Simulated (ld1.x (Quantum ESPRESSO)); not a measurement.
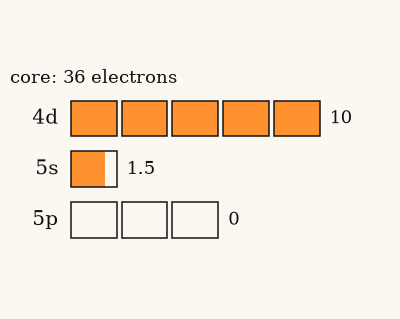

**Figure 1.** The valence shells of the reference configuration: a box for each of the 2l + 1 orbitals, shaded by the share of the shell that is filled, with the electron count at the right.

In: pseudopotential generation (part 1 of 2)

Indium (In, Z = 49), core [Kr], reference valence 4d10 5s1.5 5p0 (an ion of charge +1.5), valence charge 13. Computed at this level: ultrasoft potential, LDA (PZ), scalar-relativistic, made with ld1.x (Quantum ESPRESSO) 7.5.

### Input file
```
 &input
   title='In', zed=49., rel=1, dft='PZ', iswitch=3,
   config='[Kr] 4d10 5s1.5 5p0',
   nld=3, rlderiv=2.30, eminld=-4.0, emaxld=5.0, deld=0.02
 /
 &inputp
   pseudotype=3, tm=.true., lloc=-1, rcloc=1.50,
   nlcc=.true., rcore=1.85,
   file_pseudopw='In.UPF', file_wfcaegen='ae.wfc', file_wfcncgen='nc.wfc', file_beta='beta', file_chi='chi', file_wfcusgen='us.wfc'
 /
6
5S  1  0   1.50   0.00  1.65  1.95  0.0
5S  1  0   0.00  -0.40  1.65  1.95  0.0
5P  2  1   0.00   0.00  1.75  2.10  0.0
5P  2  1   0.00  -0.30  1.75  2.10  0.0
4D  3  2  10.00   0.00  1.65  1.95  0.0
4D  3  2   0.00  -0.15  1.65  1.95  0.0
 &test
   configts(1)='4d10 5s1.5 5p0'
 /
```

### Input of the test run
```
 &input
   title='In', zed=49., rel=1, dft='PZ', iswitch=2,
   config='[Kr] 4d10 5s1.5 5p0'
 /
 &test
   file_pseudo='In.UPF', nconf=10,
   configts(1)='4d10 5s1.5 5p0',
   configts(2)='4d10 5s2 5p1',
   configts(3)='4d10 5s2 5p0',
   configts(4)='4d10 5s1 5p0',
   configts(5)='4d10 5s1 5p2',
   configts(6)='4d10 5s0 5p3',
   configts(7)='4d10 5s1 5p1',
   configts(8)='4d9 5s0 5p0',
   configts(9)='4d10 5s1.5 5p0', lsdts(9)=1,
   configts(10)='4d10 5s2 5p1', lsdts(10)=1
 /
```

Run as:
```bash
ld1.x < In.in > In.out
```

### The program's output
```
     Program LD1 v.7.5
     --------------------------- All-electron run ----------------------------

     In
     scalar relativistic calculation

     atomic number is 49.00
     dft =PZ   lsd =0 sic =0 latt =0  beta=0.20 tr2=1.0E-14
     Exchange-correlation= PZ
                           (   1   1   0   0   0   0   0)
     mesh =1241 r(mesh) = 100.30140 a.u. xmin = -7.00 dx = 0.01250
     1 Ry =  13.60569312 eV, c = 137.03599908

     n l     nl                  e(Ry)          e(Ha)          e(eV)
     1 0     1S 1( 2.00)     -2038.4122     -1019.2061    -27734.0104
     2 0     2S 1( 2.00)      -306.0722      -153.0361     -4164.3244
     2 1     2P 1( 6.00)      -274.9843      -137.4922     -3741.3521
     3 0     3S 1( 2.00)       -58.8001       -29.4000      -800.0159
     3 1     3P 1( 6.00)       -48.6187       -24.3093      -661.4911
     4 0     4S 1( 2.00)        -9.7178        -4.8589      -132.2175
     4 1     4P 1( 6.00)        -6.6739        -3.3369       -90.8030
     3 2     3D 1(10.00)       -32.7626       -16.3813      -445.7581
     4 2     4D 1(10.00)        -2.3066        -1.1533       -31.3824
     5 0     5S 1( 1.50)        -1.4433        -0.7217       -19.6376
     5 1     5P 1( 0.00)        -0.9204        -0.4602       -12.5233

     final scf error:  4.4E-15 reached in  24 iterations

     Etot =  -11751.838571 Ry,   -5875.919285 Ha, -159891.909226 eV

     Ekin =   12246.009043 Ry,    6123.004521 Ha,  166615.441019 eV
     Encl =  -28381.707836 Ry,  -14190.853918 Ha, -386152.807124 eV
     Eh   =    4691.727094 Ry,    2345.863547 Ha,   63834.199059 eV
     Exc  =    -307.866872 Ry,    -153.933436 Ha,   -4188.742181 eV

     normalization and overlap integrals

     s(1S/1S) =  1.000000  <r> =   0.0297  <r2> =    0.0012  r(max) =   0.0192
     s(2S/2S) =  1.000000  <r> =   0.1286  <r2> =    0.0195  r(max) =   0.1090
     s(2P/2P) =  1.000000  <r> =   0.1122  <r2> =    0.0154  r(max) =   0.0870
     s(3S/3S) =  1.000000  <r> =   0.3492  <r2> =    0.1395  r(max) =   0.3153
     s(3P/3P) =  1.000000  <r> =   0.3476  <r2> =    0.1402  r(max) =   0.3075
     s(4S/4S) =  1.000000  <r> =   0.8476  <r2> =    0.8141  r(max) =   0.7658
     s(4P/4P) =  1.000000  <r> =   0.9214  <r2> =    0.9723  r(max) =   0.8152
     s(3D/3D) =  1.000000  <r> =   0.3246  <r2> =    0.1252  r(max) =   0.2581
     s(4D/4D) =  1.000000  <r> =   1.1742  <r2> =    1.6495  r(max) =   0.9354
     s(5S/5S) =  1.000000  <r> =   2.3890  <r2> =    6.4483  r(max) =   2.0817
     s(5P/5P) =  1.000000  <r> =   2.9441  <r2> =    9.8421  r(max) =   2.5110

     ------------------------ End of All-electron run ------------------------

     --------------------- Generating US pseudopotential ---------------------

      Generating local potential from pseudized AE potential:
      Matching radius rcloc =   1.5000

      Local pseudo, rcloc= 1.504 Estimated cut-off energy=    10.69 Ry

      Computing core charge for nlcc:

       r > 1.86 : true rho core
       r < 1.86 : rho core = a sin(br)/r    a=   0.63  b=   1.52

      Integrated core pseudo-charge :   0.90

      Wfc   5S  rcut= 1.662  Using Troullier-Martins method
      Wfc-us  5S rcutus= 1.931  Estimated cut-off energy=    11.54 Ry

      Wfc   5S  rcut= 1.662  Using Troullier-Martins method
      Wfc-us  5S rcutus= 1.931  Estimated cut-off energy=    12.90 Ry

      Wfc   5P  rcut= 1.747  Using Troullier-Martins method
      Wfc-us  5P rcutus= 2.082  Estimated cut-off energy=    16.45 Ry

      Wfc   5P  rcut= 1.747  Using Troullier-Martins method
      Wfc-us  5P rcutus= 2.082  Estimated cut-off energy=    17.18 Ry

      Wfc   4D  rcut= 1.662  Using Troullier-Martins method
      Wfc-us  4D rcutus= 1.931  Estimated cut-off energy=    32.19 Ry

      Wfc   4D  rcut= 1.662  Using Troullier-Martins method
      Wfc-us  4D rcutus= 1.931  Estimated cut-off energy=    57.01 Ry

     ------------------- End of pseudopotential generation -------------------

     --------------------------- All-electron run ----------------------------

     In
     scalar relativistic calculation

     atomic number is 49.00
     dft =PZ   lsd =0 sic =0 latt =0  beta=0.20 tr2=1.0E-14
     Exchange-correlation= PZ
                           (   1   1   0   0   0   0   0)
     mesh =1241 r(mesh) = 100.30140 a.u. xmin = -7.00 dx = 0.01250
     1 Ry =  13.60569312 eV, c = 137.03599908

     n l     nl                  e(Ry)          e(Ha)          e(eV)
     1 0     1S 1( 2.00)     -2038.4122     -1019.2061    -27734.0104
     2 0     2S 1( 2.00)      -306.0722      -153.0361     -4164.3244
     2 1     2P 1( 6.00)      -274.9843      -137.4922     -3741.3521
     3 0     3S 1( 2.00)       -58.8001       -29.4000      -800.0159
     3 1     3P 1( 6.00)       -48.6187       -24.3093      -661.4911
     4 0     4S 1( 2.00)        -9.7178        -4.8589      -132.2175
     4 1     4P 1( 6.00)        -6.6739        -3.3369       -90.8030
     3 2     3D 1(10.00)       -32.7626       -16.3813      -445.7581
     4 2     4D 1(10.00)        -2.3066        -1.1533       -31.3824
     5 0     5S 1( 1.50)        -1.4433        -0.7217       -19.6376
     5 1     5P 1( 0.00)        -0.9204        -0.4602       -12.5233

     final scf error:  4.4E-15 reached in  24 iterations

     Etot =  -11751.838571 Ry,   -5875.919285 Ha, -159891.909226 eV

     Ekin =   12246.009043 Ry,    6123.004521 Ha,  166615.441019 eV
     Encl =  -28381.707836 Ry,  -14190.853918 Ha, -386152.807124 eV
     Eh   =    4691.727094 Ry,    2345.863547 Ha,   63834.199059 eV
     Exc  =    -307.866872 Ry,    -153.933436 Ha,   -4188.742181 eV

     normalization and overlap integrals

     s(1S/1S) =  1.000000  <r> =   0.0297  <r2> =    0.0012  r(max) =   0.0192
     s(2S/2S) =  1.000000  <r> =   0.1286  <r2> =    0.0195  r(max) =   0.1090
     s(2P/2P) =  1.000000  <r> =   0.1122  <r2> =    0.0154  r(max) =   0.0870
     s(3S/3S) =  1.000000  <r> =   0.3492  <r2> =    0.1395  r(max) =   0.3153
     s(3P/3P) =  1.000000  <r> =   0.3476  <r2> =    0.1402  r(max) =   0.3075
     s(4S/4S) =  1.000000  <r> =   0.8476  <r2> =    0.8141  r(max) =   0.7658
     s(4P/4P) =  1.000000  <r> =   0.9214  <r2> =    0.9723  r(max) =   0.8152
     s(3D/3D) =  1.000000  <r> =   0.3246  <r2> =    0.1252  r(max) =   0.2581
     s(4D/4D) =  1.000000  <r> =   1.1742  <r2> =    1.6495  r(max) =   0.9354
     s(5S/5S) =  1.000000  <r> =   2.3890  <r2> =    6.4483  r(max) =   2.0817
     s(5P/5P) =  1.000000  <r> =   2.9441  <r2> =    9.8421  r(max) =   2.5110

     ------------------------ End of All-electron run ------------------------

     Computing logarithmic derivative in   2.28633
     Computing logarithmic derivative in   2.28633
     Computing the partial wave expansion
     R is outside the sphere for l=    0 j= 0.00
     R is outside the sphere for l=    0 j= 0.00
     R is outside the sphere for l=    1 j= 0.00
     R is outside the sphere for l=    1 j= 0.00
     R is outside the sphere for l=    2 j= 0.00
     R is outside the sphere for l=    2 j= 0.00

     ---------------------- Testing the pseudopotential ----------------------

     In
     scalar relativistic calculation

     atomic number is 49.00   valence charge is 13.00
     dft =PZ   lsd =0 sic =0 latt =0  beta=0.20 tr2=1.0E-14
     mesh =1241 r(mesh) = 100.30140 xmin = -7.00 dx = 0.01250

     n l     nl             e AE (Ry)        e PS (Ry)    De AE-PS (Ry)
     3 2     4D   1(10.00)       -2.30656       -2.30656        0.00000
     1 0     5S   1( 1.50)       -1.44334       -1.44334        0.00000
     2 1     5P   1( 0.00)       -0.92044       -0.92044        0.00000

     eps = 2.2E-15  iter =  3

     Etot =  -11751.838571 Ry,   -5875.919285 Ha, -159891.909226 eV
     Etotps =  -112.737593 Ry,     -56.368797 Ha,   -1533.873095 eV

     Ekin =      30.344194 Ry,      15.172097 Ha,     412.853788 eV
     Encl =    -258.373447 Ry,    -129.186724 Ha,   -3515.349835 eV
     Ehrt =      90.809535 Ry,      45.404767 Ha,    1235.526660 eV
     Ecxc =     -15.142980 Ry,      -7.571490 Ha,    -206.030742 eV
     (Ecc =      -0.499036 Ry,      -0.249518 Ha,      -6.789726 eV)
     Epseu=      39.625106 Ry,      19.812553 Ha,     539.127033 eV

     ---------------------- End of pseudopotential test ----------------------
```

### Output of the test run (extracts)
```
     ---------------------- Testing the pseudopotential ----------------------

     In
     scalar relativistic calculation

     atomic number is 49.00   valence charge is 13.00
     dft =PZ   lsd =0 sic =0 latt =0  beta=0.20 tr2=1.0E-14
     mesh =1241 r(mesh) = 100.30140 xmin = -7.00 dx = 0.01250

     n l     nl             e AE (Ry)        e PS (Ry)    De AE-PS (Ry)
     3 2     4D   1(10.00)       -2.30656       -2.30656        0.00000
     1 0     5S   1( 1.50)       -1.44334       -1.44334        0.00000
     2 1     5P   1( 0.00)       -0.92044       -0.92044        0.00000

     eps = 2.2E-15  iter =  3

     Etot =  -11751.838571 Ry,   -5875.919285 Ha, -159891.909228 eV
     Etotps =  -112.737593 Ry,     -56.368797 Ha,   -1533.873095 eV

     Ekin =      30.344194 Ry,      15.172097 Ha,     412.853788 eV
     Encl =    -258.373447 Ry,    -129.186724 Ha,   -3515.349835 eV
     Ehrt =      90.809535 Ry,      45.404767 Ha,    1235.526660 eV
     Ecxc =     -15.142980 Ry,      -7.571490 Ha,    -206.030742 eV
     (Ecc =      -0.499036 Ry,      -0.249518 Ha,      -6.789726 eV)
     Epseu=      39.625106 Ry,      19.812553 Ha,     539.127033 eV

     ---------------------- End of pseudopotential test ----------------------

     ---------------------- Testing the pseudopotential ----------------------

     In
     scalar relativistic calculation

     atomic number is 49.00   valence charge is 13.00
     dft =PZ   lsd =0 sic =0 latt =0  beta=0.20 tr2=1.0E-14
     mesh =1241 r(mesh) = 100.30140 xmin = -7.00 dx = 0.01250

     n l     nl             e AE (Ry)        e PS (Ry)    De AE-PS (Ry)
     3 2     4D   1(10.00)       -1.37525       -1.37152       -0.00372
     1 0     5S   1( 2.00)       -0.62375       -0.62333       -0.00041
     2 1     5P   1( 1.00)       -0.19867       -0.19861       -0.00006

     eps = 5.6E-16  iter =  9

     Etot =  -11752.891211 Ry,   -5876.445605 Ha, -159906.231120 eV
     Etotps =  -113.790186 Ry,     -56.895093 Ha,   -1548.194353 eV
     dEtot_ae =      -1.052640 Ry
     dEtot_ps =      -1.052593 Ry,   Delta E=      -0.000047 Ry

     Ekin =      30.554262 Ry,      15.277131 Ha,     415.711908 eV
     Encl =    -270.616629 Ry,    -135.308315 Ha,   -3681.926815 eV
     Ehrt =     102.123111 Ry,      51.061555 Ha,    1389.455702 eV
     Ecxc =     -15.793078 Ry,      -7.896539 Ha,    -214.875770 eV
     (Ecc =      -0.499036 Ry,      -0.249518 Ha,      -6.789726 eV)
     Epseu=      39.942149 Ry,      19.971074 Ha,     543.440621 eV

     ---------------------- End of pseudopotential test ----------------------

     ---------------------- Testing the pseudopotential ----------------------

     In
     scalar relativistic calculation

     atomic number is 49.00   valence charge is 13.00
     dft =PZ   lsd =0 sic =0 latt =0  beta=0.20 tr2=1.0E-14
     mesh =1241 r(mesh) = 100.30140 xmin = -7.00 dx = 0.01250

     n l     nl             e AE (Ry)        e PS (Ry)    De AE-PS (Ry)
     3 2     4D   1(10.00)       -1.92951       -1.92638       -0.00313
     1 0     5S   1( 2.00)       -1.12511       -1.12464       -0.00047
     2 1     5P   1( 0.00)       -0.63929       -0.63912       -0.00018

     eps = 4.1E-15  iter =  9

     Etot =  -11752.480021 Ry,   -5876.240011 Ha, -159900.636601 eV
     Etotps =  -113.379027 Ry,     -56.689513 Ha,   -1542.600242 eV
     dEtot_ae =      -0.641450 Ry
     dEtot_ps =      -0.641433 Ry,   Delta E=      -0.000017 Ry

     Ekin =      30.330143 Ry,      15.165072 Ha,     412.662623 eV
     Encl =    -263.386336 Ry,    -131.693168 Ha,   -3583.553666 eV
     Ehrt =      95.251388 Ry,      47.625694 Ha,    1295.961159 eV
     Ecxc =     -15.430587 Ry,      -7.715293 Ha,    -209.943826 eV
     (Ecc =      -0.499036 Ry,      -0.249518 Ha,      -6.789726 eV)
     Epseu=      39.856365 Ry,      19.928182 Ha,     542.273467 eV

     ---------------------- End of pseudopotential test ----------------------

     ---------------------- Testing the pseudopotential ----------------------

     In
     scalar relativistic calculation

     atomic number is 49.00   valence charge is 13.00
     dft =PZ   lsd =0 sic =0 latt =0  beta=0.20 tr2=1.0E-14
     mesh =1241 r(mesh) = 100.30140 xmin = -7.00 dx = 0.01250

     n l     nl             e AE (Ry)        e PS (Ry)    De AE-PS (Ry)
     3 2     4D   1(10.00)       -2.70146       -2.70591        0.00444
     1 0     5S   1( 1.00)       -1.77333       -1.77425        0.00092
     2 1     5P   1( 0.00)       -1.21476       -1.21527        0.00050

     eps = 7.3E-15  iter =  9

     Etot =  -11751.034986 Ry,   -5875.517493 Ha, -159880.975900 eV
     Etotps =  -111.933651 Ry,     -55.966825 Ha,   -1522.934904 eV
     dEtot_ae =       0.803585 Ry
     dEtot_ps =       0.803942 Ry,   Delta E=      -0.000357 Ry

     Ekin =      30.344105 Ry,      15.172052 Ha,     412.852577 eV
     Encl =    -253.082558 Ry,    -126.541279 Ha,   -3443.363621 eV
     Ehrt =      86.317908 Ry,      43.158954 Ha,    1174.414964 eV
     Ecxc =     -14.844671 Ry,      -7.422336 Ha,    -201.972039 eV
     (Ecc =      -0.499036 Ry,      -0.249518 Ha,      -6.789726 eV)
     Epseu=      39.331566 Ry,      19.665783 Ha,     535.133215 eV

     ---------------------- End of pseudopotential test ----------------------
```

(Continued in part 2.) Outcome of the run: generated, with a ghost state; the Bessel test doesn't meet the 4d level.

The calculation behind this took 2.1 s of wall time on one thread (processor not recorded).
